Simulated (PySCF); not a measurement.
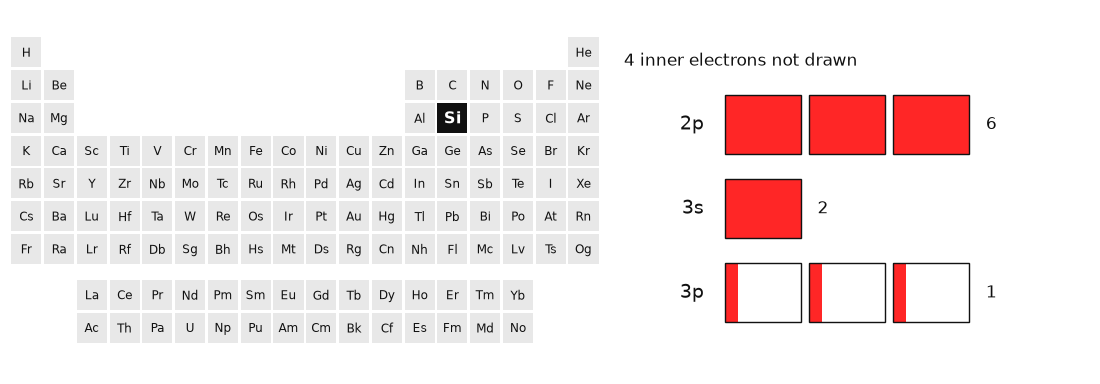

*Left, the place of silicon in the periodic table; right, the outer shells of the nominal configuration: a box for each of the 2l + 1 orbitals, shaded by the share of the shell that is filled, with the electron count at the right.*

## Atomic calculation, with input and output: Si⁺

System: Si⁺, configuration 1s2 2s2 2p6 3s2 3p1, multiplicity 2.
Method: unrestricted wB97M-V, aug-cc-pV(Q+d)Z plus 1 even-tempered diffuse shell per l, non-relativistic, point nucleus (PySCF).

### Input
```python
from pyscf import gto, scf, dft, mp, cc
import basis_set_exchange as bse
mol = gto.M(atom="Si 0 0 0", charge=1, spin=1, symmetry="D2h",
            basis=gto.basis.parse(bse.get_basis("aug-cc-pV(Q+d)Z", elements=["Si"], fmt="nwchem", augment_diffuse=1)))
mf = dft.UKS(mol, xc="WB97M_V")
mf.irrep_nelec = {'Ag': (3, 3), 'B1u': (1, 1), 'B2u': (2, 1), 'B3u': (1, 1)}
mf.kernel()
```

The script is an equivalent of what the driver set up; the driver started from orbitals of its own, so the log can be shorter than this script's would be, and it computed the properties (radii, ⟨L²⟩, response) afterwards. It held the occupations shell by shell, which the script's counts by irreducible representation don't always enforce.

### Output (extracts)
```
damping factor = 0
level_shift factor = 0
DIIS = <class 'pyscf.scf.diis.CDIIS'>
diis_start_cycle = 1
diis_space = 10
diis_damp = 0
SCF conv_tol = 1e-09
SCF conv_tol_grad = None
number electrons alpha = 7  beta = 6
XC functionals = WB97M_V
    N. Mardirossian and M. Head-Gordon.,  J. Chem. Phys. 144, 214110 (2016)
NLC functional = WB97M_V
cycle= 1 E= -289.069061275241  delta_E= -0.00319  |g|= 0.0157  |ddm|= 1.35
cycle= 2 E= -289.069163133361  delta_E= -0.000102  |g|= 0.00388  |ddm|= 0.252
cycle= 3 E= -289.069171426129  delta_E= -8.29e-06  |g|= 0.001  |ddm|= 0.045
cycle= 4 E= -289.069172824855  delta_E= -1.4e-06  |g|= 9.89e-05  |ddm|= 0.00943
cycle= 5 E= -289.069172839228  delta_E= -1.44e-08  |g|= 8.46e-06  |ddm|= 0.00057
cycle= 6 E= -289.069172839338  delta_E= -1.09e-10  |g|= 7.87e-07  |ddm|= 5.63e-05
converged SCF energy = -289.069172839338  <S^2> = 0.75157531  2S+1 = 2.0015747
```

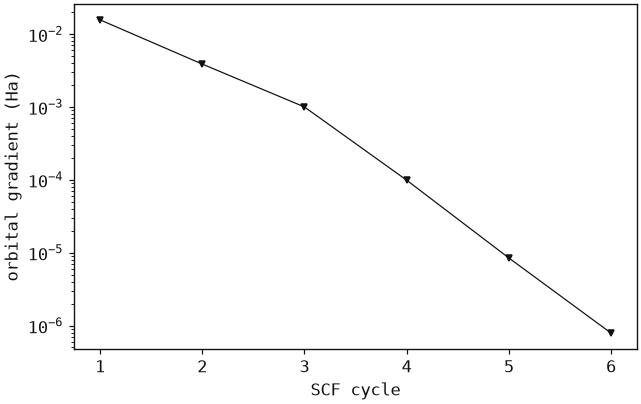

*Convergence: orbital gradient against the SCF cycle.*

The residual falls at every step. It goes from 0.016 to 7.9×10⁻⁷ in 6 steps.

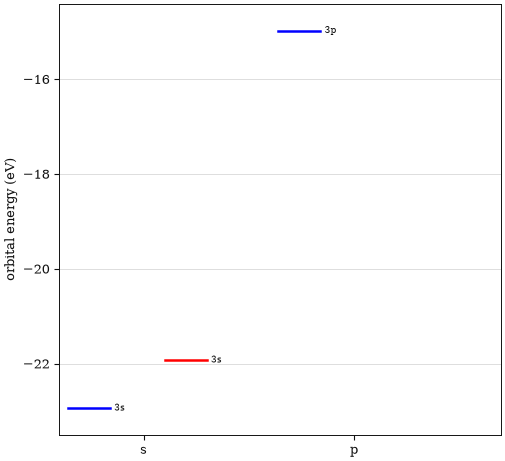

*Orbital energies of the mean field, from the top down to −22.9 eV, by angular momentum, α spin at the left of each column and β at the right; ×n counts the orbitals under one label.*

The highest filled orbital is 3p α at −15.0 eV, the lowest empty one p α at −8.56 eV.

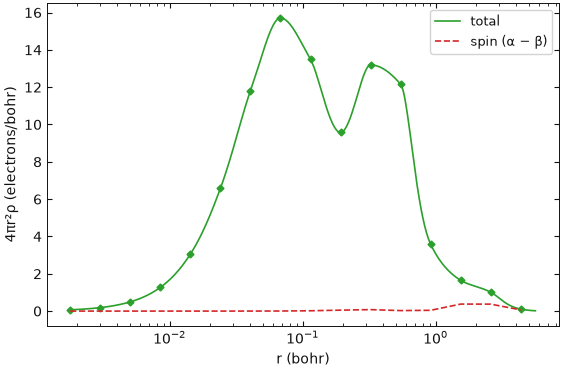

*Spherically averaged radial density 4πr²ρ of the mean field and its spin part; markers are the stored points, which are sparse, and the line is a monotone interpolation between them.*

The largest stored value is 15.7 electrons/bohr at r = 0.068 bohr. Root-mean-square radii of the shells: 1s 0.129, 2p 0.603, 2s 0.618, 3s 2.22, 3p 2.67 bohr.

### Summary

| quantity | value |
| --- | --- |
| outcome | converged |
| total energy | −289.069173 hartree |
| kinetic energy | 288.196123 hartree |
| ⟨S²⟩ | 0.752 |
| ⟨L²⟩ | 2.01 |
| SCF iterations | 6 |
| hardware | 1 CPU thread, shared host |
| CPU time | 6.5 s (integrals apart) |
